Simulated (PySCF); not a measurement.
# B2H7NOSi: core binding energies at several levels of theory

Aim: compute the core binding energies of B2H7NOSi (`BNBO[SiH3]`) at several levels, and see how far they spread and what each costs.

Programs: PySCF 2.14.0, with density-fitted response routines of our own. Each step states its level of theory. These are calculated values for one molecule in the gas phase, unless marked as measured. Atoms count from 0, in the outputs and in this text.

## Step 1: The molecule as given

12 atoms, charge 0, multiplicity 1; geometry from: GFN2-xTB. The atoms were then displaced at random by about 0.01 Å, so the start is not that level's minimum.

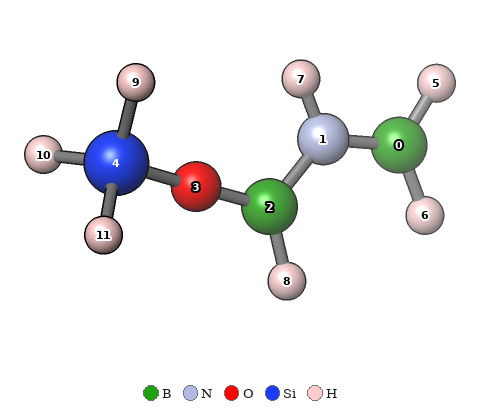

As it starts; boron green, nitrogen light blue, oxygen red, silicon blue, hydrogen pink, atoms numbered.

## Step 2: Optimising the geometry at PBE0-D3(BJ)/def2-SVP

The job: settings as JSON, then the geometry in Å.

```
{"job": {"xc": "PBE0", "basis": "def2-SVP", "d3": "d3bj", "grid": 1, "shake": 0.01, "kind": "geom"}, "charge": 0, "multiplicity": 1}
B     -2.658800    -0.171910    -0.346730
N     -1.289600    -0.268670    -0.331710
B     -0.340170     0.574890     0.300120
O      1.001950     0.286620     0.212090
Si     2.520380    -0.108870     0.187570
H     -3.320110    -0.941320    -0.926050
H     -3.165360     0.750280     0.208900
H     -0.863620    -1.045430    -0.827060
H     -0.677070     1.528090     0.929190
H      2.621780    -1.564950     0.119010
H      3.068930     0.549170    -0.976980
H      3.141380     0.383840     1.442630
```

The run is started by

```console
> OMP_NUM_THREADS=1 python probes_run.py task.json out
```

One launch serves the whole session: the jobs run in the order shown.

The log of the run:

```text
step   0  E = -472.93704008  max force = 0.083727
step   1  E = -472.94610937  max force = 0.011603
step   2  E = -472.94615993  max force = 0.009566
step   3  E = -472.94690938  max force = 0.002433
step   4  E = -472.94704191  max force = 0.002053
step   5  E = -472.94724051  max force = 0.002467
step   6  E = -472.94774516  max force = 0.004315
step   7  E = -472.94808872  max force = 0.007221
step   8  E = -472.94896776  max force = 0.008119
step   9  E = -472.94880901  max force = 0.010446
step  10  E = -472.95097850  max force = 0.004750
step  11  E = -472.95155598  max force = 0.004099
step  12  E = -472.95180441  max force = 0.002628
step  13  E = -472.95185715  max force = 0.001062
step  14  E = -472.95187620  max force = 0.000321
step  15  E = -472.95188121  max force = 0.000400
optimisation converged
```

Run time: 69 s. Hardware: 1 thread of Arm Neoverse V1, shared host; peak memory 0.44 GiB.

The steps of the relaxation: (the energy doesn't fall at every step)

```csv
step,energy from step 0 (eV),largest force component (eV/Å)
0,0.0000,4.3054
1,-0.2468,0.5967
2,-0.2482,0.4919
3,-0.2686,0.1251
4,-0.2722,0.1056
5,-0.2776,0.1269
6,-0.2913,0.2219
7,-0.3006,0.3713
8,-0.3246,0.4175
9,-0.3202,0.5372
10,-0.3793,0.2443
11,-0.3950,0.2108
12,-0.4018,0.1351
13,-0.4032,0.0546
14,-0.4037,0.0165
15,-0.4038,0.0206
```

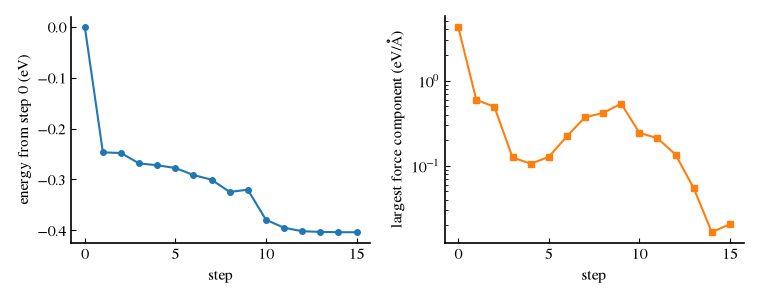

Energy and force, step by step.

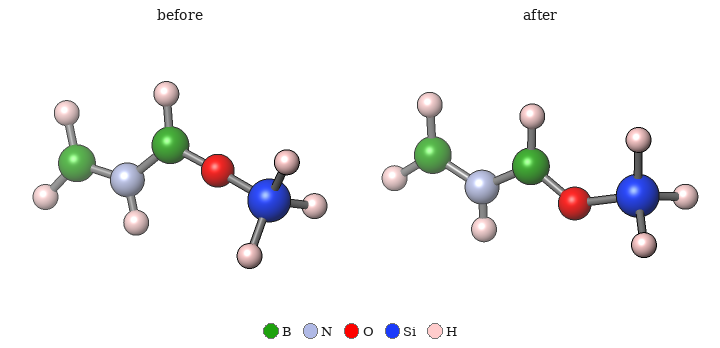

The geometry before (left) and after (right).

Close pairs (by a distance rule), those that changed most:

```
   bond  before (Å)  after (Å)  change (Å)
 O3–Si4       1.569      1.675      +0.106
Si4–H10       1.446      1.490      +0.045
  B0–H5       1.168      1.210      +0.041
  B0–N1       1.373      1.409      +0.037
 Si4–H9       1.461      1.489      +0.027
  B2–H8       1.191      1.211      +0.020
  B0–H6       1.190      1.208      +0.018
  B2–O3       1.376      1.358      -0.017
```

The end geometry stands in the next job.

| at the end point | value |
| --- | --- |
| point group (found at 0.08 Å tolerance) | C1 |
| rotational constants (GHz, main isotopes) | 27.228, 1.438, 1.389 |
| dipole moment (D) | 1.70 |

## Step 3: Core holes by ΔSCF: SCAN, X2C

The job: settings as JSON, then the geometry in Å.

```
{"job": {"kind": "xps"}, "charge": 0, "multiplicity": 1}
B     -2.740213    -0.122483    -0.044171
N     -1.414827    -0.442420    -0.401041
B     -0.223508     0.136456     0.143239
O      0.978437    -0.295879    -0.319260
Si     2.555593     0.127087     0.053809
H     -3.657726    -0.690024    -0.591116
H     -2.933315     0.715469     0.804457
H     -1.267942    -1.148086    -1.118540
H     -0.307106     0.990060     0.998157
H      3.329978    -1.130012     0.244125
H      3.126552     0.900979    -1.084570
H      2.589570     0.949239     1.298838
```

Level: delta-SCF UKS SCAN, pcX-2 on the ionised atom, pcseg-1 elsewhere, spin-free X2C.

The log of the run:

```text
ground state, core basis on atom 0 (B), 140 functions
  cycle   1  E = -473.93106501  |g| = 7.16e-01
  cycle   2  E = -473.64209866  |g| = 1.39e+00
  cycle   3  E = -474.02689155  |g| = 1.68e-01
  cycle   4  E = -474.03300280  |g| = 6.27e-02
  cycle   5  E = -474.03379751  |g| = 2.59e-02
  cycle   6  E = -474.03396162  |g| = 4.48e-03
  cycle   7  E = -474.03396711  |g| = 1.26e-03
  cycle   8  E = -474.03396671  |g| = 3.38e-04
  E(ground) = -474.07588141 Eh
hole in B 1s of atom 0
  cycle   1  E = -466.42892489  |g| = 1.15e+00
  cycle   2  E = -464.45920134  |g| = 1.80e+00
  cycle   3  E = -466.66115091  |g| = 5.02e-01
  cycle   4  E = -466.79462531  |g| = 3.02e-01
  cycle   5  E = -466.82583635  |g| = 1.47e-01
  cycle   6  E = -466.83462796  |g| = 3.67e-02
  cycle   7  E = -466.83536461  |g| = 2.83e-02
  cycle   8  E = -466.83583933  |g| = 9.04e-03
  cycle   9  E = -466.83602292  |g| = 8.43e-03
  cycle  10  E = -466.83618709  |g| = 6.37e-03
  cycle  11  E = -466.83630377  |g| = 3.17e-03
  cycle  12  E = -466.83632181  |g| = 1.47e-03
  cycle  13  E = -466.83632951  |g| = 8.44e-04
  cycle  14  E = -466.83633110  |g| = 2.19e-04
  E(ion) = -466.87813590 Eh   <S^2> = 0.8940   hole on atom = 1.000   binding energy = 195.861 eV
ground state, core basis on atom 1 (N), 140 functions
  cycle   1  E = -474.05306193  |g| = 7.17e-02
  cycle   2  E = -474.05306382  |g| = 6.93e-03
  cycle   3  E = -474.05305745  |g| = 8.23e-03
  cycle   4  E = -474.05307761  |g| = 9.45e-04
  cycle   5  E = -474.05307747  |g| = 2.25e-04
  E(ground) = -474.09196252 Eh
hole in N 1s of atom 1
  cycle   1  E = -458.46532005  |g| = 1.86e+00
  cycle   2  E = -457.89668337  |g| = 2.03e+00
  cycle   3  E = -459.10493620  |g| = 4.26e-01
  cycle   4  E = -459.11277052  |g| = 3.76e-01
  cycle   5  E = -459.16733256  |g| = 5.01e-02
  cycle   6  E = -459.16825634  |g| = 7.84e-03
  cycle   7  E = -459.16828578  |g| = 3.10e-03
  cycle   8  E = -459.16829135  |g| = 9.34e-04
  cycle   9  E = -459.16829209  |g| = 3.06e-04
  E(ion) = -459.20530976 Eh   <S^2> = 0.7645   hole on atom = 1.000   binding energy = 405.086 eV
ground state, core basis on atom 2 (B), 140 functions
  cycle   1  E = -474.03700173  |g| = 5.23e-02
  cycle   2  E = -474.03688050  |g| = 3.86e-02
  cycle   3  E = -474.03710664  |g| = 2.14e-02
  cycle   4  E = -474.03718362  |g| = 7.86e-03
  cycle   5  E = -474.03719634  |g| = 8.80e-04
  cycle   6  E = -474.03719696  |g| = 3.50e-04
  E(ground) = -474.07903360 Eh
hole in B 1s of atom 2
  cycle   1  E = -466.39604465  |g| = 1.17e+00
  cycle   2  E = -464.48343093  |g| = 1.89e+00
  cycle   3  E = -466.67095970  |g| = 4.31e-01
  cycle   4  E = -466.76859368  |g| = 2.47e-01
  cycle   5  E = -466.78277381  |g| = 1.77e-01
  cycle   6  E = -466.79617636  |g| = 5.82e-02
  cycle   7  E = -466.79745020  |g| = 1.81e-02
  cycle   8  E = -466.79760811  |g| = 4.78e-03
  cycle   9  E = -466.79763176  |g| = 2.12e-03
  cycle  10  E = -466.79763915  |g| = 1.14e-03
  cycle  11  E = -466.79764045  |g| = 4.07e-04
  E(ion) = -466.83931388 Eh   <S^2> = 0.7840   hole on atom = 1.000   binding energy = 197.003 eV
ground state, core basis on atom 3 (O), 140 functions
  cycle   1  E = -474.07439906  |g| = 1.13e-01
  cycle   2  E = -474.07165871  |g| = 1.42e-01
  cycle   3  E = -474.07480980  |g| = 4.89e-02
  cycle   4  E = -474.07522208  |g| = 5.05e-03
  cycle   5  E = -474.07522815  |g| = 1.60e-03
  cycle   6  E = -474.07522893  |g| = 2.69e-04
  E(ground) = -474.11185585 Eh
hole in O 1s of atom 3
  cycle   1  E = -453.45889413  |g| = 2.23e+00
  cycle   2  E = -452.98458718  |g| = 2.20e+00
  cycle   3  E = -454.21761764  |g| = 4.39e-01
  cycle   4  E = -454.23618230  |g| = 3.22e-01
  cycle   5  E = -454.28675487  |g| = 5.63e-02
  cycle   6  E = -454.28816339  |g| = 1.14e-02
  cycle   7  E = -454.28822982  |g| = 4.02e-03
  cycle   8  E = -454.28824011  |g| = 1.50e-03
  cycle   9  E = -454.28824095  |g| = 3.91e-04
  E(ion) = -454.32542844 Eh   <S^2> = 0.7618   hole on atom = 1.000   binding energy = 538.416 eV
ground state, core basis on atom 4 (Si), 151 functions
  cycle   1  E = -474.13908698  |g| = 3.07e-01
  cycle   2  E = -474.13348217  |g| = 2.07e-01
  cycle   3  E = -474.13412902  |g| = 1.93e-01
  cycle   4  E = -474.14123041  |g| = 1.59e-02
  cycle   5  E = -474.14127006  |g| = 3.46e-03
  cycle   6  E = -474.14127391  |g| = 1.13e-03
  cycle   7  E = -474.14127492  |g| = 2.58e-04
  E(ground) = -474.14031533 Eh
hole in Si 1s of atom 4
  cycle   1  E = -405.18192395  |g| = 4.35e+00
  cycle   2  E = -403.60051014  |g| = 2.41e+00
  cycle   3  E = -397.10691131  |g| = 2.62e+00
  cycle   4  E = -406.10934569  |g| = 4.81e-01
  cycle   5  E = -406.15566015  |g| = 4.21e-01
  cycle   6  E = -406.21937653  |g| = 1.29e-01
  cycle   7  E = -406.22839729  |g| = 3.36e-02
  cycle   8  E = -406.22875987  |g| = 2.09e-02
  cycle   9  E = -406.22894336  |g| = 7.08e-03
  cycle  10  E = -406.22896830  |g| = 1.81e-03
  cycle  11  E = -406.22896987  |g| = 3.85e-04
  E(ion) = -406.23630999 Eh   <S^2> = 0.7523   hole on atom = 1.000   binding energy = 1847.762 eV
hole in Si 2p of atom 4
  cycle   1  E = -469.84284909  |g| = 1.23e+00
  cycle   2  E = -468.09404763  |g| = 1.50e+00
  cycle   3  E = -469.71250704  |g| = 7.79e-01
  cycle   4  E = -470.10864137  |g| = 2.74e-01
  cycle   5  E = -470.13816643  |g| = 2.07e-01
  cycle   6  E = -470.15606757  |g| = 3.38e-02
  cycle   7  E = -470.15680377  |g| = 1.50e-02
  cycle   8  E = -470.15689525  |g| = 6.68e-03
  cycle   9  E = -470.15691659  |g| = 1.42e-03
  cycle  10  E = -470.15691567  |g| = 5.57e-04
  cycle  11  E = -470.15691761  |g| = 1.20e-04
  E(ion) = -470.16708022 Eh   <S^2> = 0.7515   hole on atom = 1.003   binding energy = 108.117 eV
  2p3/2 = 107.868 eV   2p1/2 = 108.493 eV
```

It took 34 s on 1 thread of Arm Neoverse V1, shared host; peak memory 0.48 GiB.

Binding energies by hole, beside the orbital energy of the ground state; the difference holds orbital relaxation and, for a density functional, its self-interaction error:

```csv
hole,stands for,environment,ΔSCF (eV; 2p as the shell's mean),−ε (eV),⟨S²⟩
B1s on B0,B0,"boron bonded to N, 2 H",195.86 (doubtful),180.0,0.894
N1s on N1,N1,"nitrogen bonded to 2 B, H",405.09,386.0,0.764
B1s on B2,B2,"boron bonded to N, O, H",197.00,181.0,0.784
O1s on O3,O3,"oxygen bonded to B, Si",538.42,517.0,0.762
Si1s on Si4,Si4,"silicon bonded to O, 3 H",1847.76,1794.3,0.752
Si2p on Si4,Si4,"silicon bonded to O, 3 H",108.08,97.0,0.752
```

Doubtful: the ion did not converge, its hole moved, or its ⟨S²⟩ is well above 0.75.

With the spin-orbit splitting: Si4 2p3/2 107.87, 2p1/2 108.49 eV. The table gives each 2p level as the mean over the whole 2p shell (two parts 2p3/2, one part 2p1/2), which differs a little from the single hole in the log.

## Step 4: X-ray photoelectron lines: B3LYP, X2C

Settings changed since step 3:

```diff
@@ -1,2 +1,2 @@
-{"job": {"kind": "xps"}, "charge": 0, "multiplicity": 1}
+{"job": {"kind": "xps", "xc": "B3LYP"}, "charge": 0, "multiplicity": 1}
 B     -2.740213    -0.122483    -0.044171
```

Level: delta-SCF UKS B3LYP, pcX-2 on the ionised atom, pcseg-1 elsewhere, spin-free X2C.

The log of the run:

```text
ground state, core basis on atom 0 (B), 140 functions
  cycle   1  E = -474.07088878  |g| = 7.05e-01
  cycle   2  E = -473.86110274  |g| = 1.25e+00
  cycle   3  E = -474.16541037  |g| = 1.11e-01
  cycle   4  E = -474.16785640  |g| = 5.17e-02
  cycle   5  E = -474.16838645  |g| = 1.72e-02
  cycle   6  E = -474.16845683  |g| = 2.24e-03
  cycle   7  E = -474.16845861  |g| = 4.74e-04
  E(ground) = -474.16875566 Eh
hole in B 1s of atom 0
  cycle   1  E = -466.54844079  |g| = 1.16e+00
  cycle   2  E = -464.70007667  |g| = 1.74e+00
  cycle   3  E = -466.79976668  |g| = 4.81e-01
  cycle   4  E = -466.93071647  |g| = 2.43e-01
  cycle   5  E = -466.95121359  |g| = 1.33e-01
  cycle   6  E = -466.95833496  |g| = 2.13e-02
  cycle   7  E = -466.95855082  |g| = 1.69e-02
  cycle   8  E = -466.95869909  |g| = 4.41e-03
  cycle   9  E = -466.95874427  |g| = 2.65e-03
  cycle  10  E = -466.95877779  |g| = 1.33e-03
  cycle  11  E = -466.95878694  |g| = 4.24e-04
  E(ion) = -466.95910376 Eh   <S^2> = 0.7849   hole on atom = 1.000   binding energy = 196.185 eV
ground state, core basis on atom 1 (N), 140 functions
  cycle   1  E = -474.18342638  |g| = 5.38e-02
  cycle   2  E = -474.18334027  |g| = 2.84e-02
  cycle   3  E = -474.18337203  |g| = 2.61e-02
  cycle   4  E = -474.18350750  |g| = 2.55e-03
  cycle   5  E = -474.18350835  |g| = 5.79e-04
  cycle   6  E = -474.18350774  |g| = 9.63e-05
  E(ground) = -474.18388194 Eh
hole in N 1s of atom 1
  cycle   1  E = -458.60548049  |g| = 1.87e+00
  cycle   2  E = -458.16575033  |g| = 1.97e+00
  cycle   3  E = -459.26539083  |g| = 3.26e-01
  cycle   4  E = -459.27839973  |g| = 2.48e-01
  cycle   5  E = -459.30130157  |g| = 3.12e-02
  cycle   6  E = -459.30164993  |g| = 3.29e-03
  cycle   7  E = -459.30165737  |g| = 1.19e-03
  cycle   8  E = -459.30165898  |g| = 3.80e-04
  E(ion) = -459.30203481 Eh   <S^2> = 0.7583   hole on atom = 1.000   binding energy = 404.956 eV
ground state, core basis on atom 2 (B), 140 functions
  cycle   1  E = -474.17159909  |g| = 3.91e-02
  cycle   2  E = -474.17150394  |g| = 3.25e-02
  cycle   3  E = -474.17168331  |g| = 1.40e-02
  cycle   4  E = -474.17172240  |g| = 2.75e-03
  cycle   5  E = -474.17172428  |g| = 2.75e-04
  E(ground) = -474.17188225 Eh
hole in B 1s of atom 2
  cycle   1  E = -466.51445534  |g| = 1.17e+00
  cycle   2  E = -464.97305130  |g| = 1.81e+00
  cycle   3  E = -466.82649675  |g| = 3.75e-01
  cycle   4  E = -466.90425790  |g| = 1.91e-01
  cycle   5  E = -466.91273403  |g| = 1.33e-01
  cycle   6  E = -466.92018360  |g| = 3.03e-02
  cycle   7  E = -466.92050314  |g| = 9.47e-03
  cycle   8  E = -466.92054598  |g| = 1.96e-03
  cycle   9  E = -466.92055108  |g| = 7.81e-04
  cycle  10  E = -466.92055370  |g| = 2.50e-04
  E(ion) = -466.92072713 Eh   <S^2> = 0.7630   hole on atom = 1.000   binding energy = 197.314 eV
ground state, core basis on atom 3 (O), 140 functions
  cycle   1  E = -474.20475645  |g| = 7.12e-02
  cycle   2  E = -474.20436654  |g| = 5.93e-02
  cycle   3  E = -474.20477020  |g| = 3.65e-02
  cycle   4  E = -474.20499223  |g| = 3.06e-03
  cycle   5  E = -474.20499394  |g| = 6.58e-04
  cycle   6  E = -474.20499449  |g| = 1.54e-04
  E(ground) = -474.20461813 Eh
hole in O 1s of atom 3
  cycle   1  E = -453.60270441  |g| = 2.24e+00
  cycle   2  E = -453.27008786  |g| = 2.15e+00
  cycle   3  E = -454.39137025  |g| = 3.35e-01
  cycle   4  E = -454.40725410  |g| = 2.19e-01
  cycle   5  E = -454.42865788  |g| = 3.18e-02
  cycle   6  E = -454.42903681  |g| = 4.53e-03
  cycle   7  E = -454.42904854  |g| = 1.40e-03
  cycle   8  E = -454.42904956  |g| = 3.84e-04
  E(ion) = -454.42853182 Eh   <S^2> = 0.7565   hole on atom = 1.000   binding energy = 538.135 eV
ground state, core basis on atom 4 (Si), 151 functions
  cycle   1  E = -474.24567272  |g| = 1.77e-01
  cycle   2  E = -474.24449841  |g| = 1.12e-01
  cycle   3  E = -474.24517499  |g| = 8.71e-02
  cycle   4  E = -474.24655398  |g| = 1.08e-02
  cycle   5  E = -474.24657052  |g| = 1.62e-03
  cycle   6  E = -474.24657164  |g| = 3.95e-04
  E(ground) = -474.24661339 Eh
hole in Si 1s of atom 4
  cycle   1  E = -405.32617428  |g| = 4.38e+00
  cycle   2  E = -403.94927269  |g| = 2.34e+00
  cycle   3  E = -402.23642608  |g| = 2.00e+00
  cycle   4  E = -406.28971054  |g| = 4.53e-01
  cycle   5  E = -406.33898391  |g| = 3.61e-01
  cycle   6  E = -406.38656172  |g| = 8.98e-02
  cycle   7  E = -406.39061149  |g| = 2.32e-02
  cycle   8  E = -406.39078787  |g| = 1.05e-02
  cycle   9  E = -406.39083718  |g| = 2.31e-03
  cycle  10  E = -406.39084010  |g| = 6.62e-04
  cycle  11  E = -406.39084008  |g| = 1.39e-04
  E(ion) = -406.39087114 Eh   <S^2> = 0.7518   hole on atom = 1.000   binding energy = 1846.449 eV
hole in Si 2p of atom 4
  cycle   1  E = -469.95669782  |g| = 1.22e+00
  cycle   2  E = -468.75986548  |g| = 1.47e+00
  cycle   3  E = -470.11055785  |g| = 4.66e-01
  cycle   4  E = -470.26038296  |g| = 1.58e-01
  cycle   5  E = -470.26601091  |g| = 1.42e-01
  cycle   6  E = -470.27354100  |g| = 1.97e-02
  cycle   7  E = -470.27372508  |g| = 4.21e-03
  cycle   8  E = -470.27373457  |g| = 1.12e-03
  cycle   9  E = -470.27373502  |g| = 3.88e-04
  E(ion) = -470.27375041 Eh   <S^2> = 0.7518   hole on atom = 1.002   binding energy = 108.107 eV
  2p3/2 = 107.859 eV   2p1/2 = 108.480 eV
```

Wall time 42 s (1 thread of Arm Neoverse V1, shared host); peak memory 0.6 GiB.

The holes in one table. −ε is the ground-state orbital energy:

```csv
hole,stands for,environment,ΔSCF (eV; 2p as the shell's mean),−ε (eV),⟨S²⟩
B1s on B0,B0,"boron bonded to N, 2 H",196.18,183.6,0.785
N1s on N1,N1,"nitrogen bonded to 2 B, H",404.96,389.8,0.758
B1s on B2,B2,"boron bonded to N, O, H",197.31,184.7,0.763
O1s on O3,O3,"oxygen bonded to B, Si",538.13,521.2,0.756
Si1s on Si4,Si4,"silicon bonded to O, 3 H",1846.45,1803.8,0.752
Si2p on Si4,Si4,"silicon bonded to O, 3 H",108.07,99.6,0.752
```

With the spin-orbit splitting: Si4 2p3/2 107.86, 2p1/2 108.48 eV. The table gives each 2p level as the mean over the whole 2p shell (two parts 2p3/2, one part 2p1/2), which differs a little from the single hole in the log.

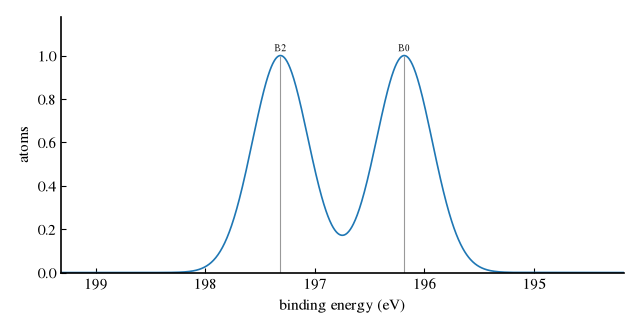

The B1s photoelectron lines, weighted by the number of atoms. Lines are broadened to a width of 0.60 eV (Gaussian).

(Continued in part 2 of 4.)
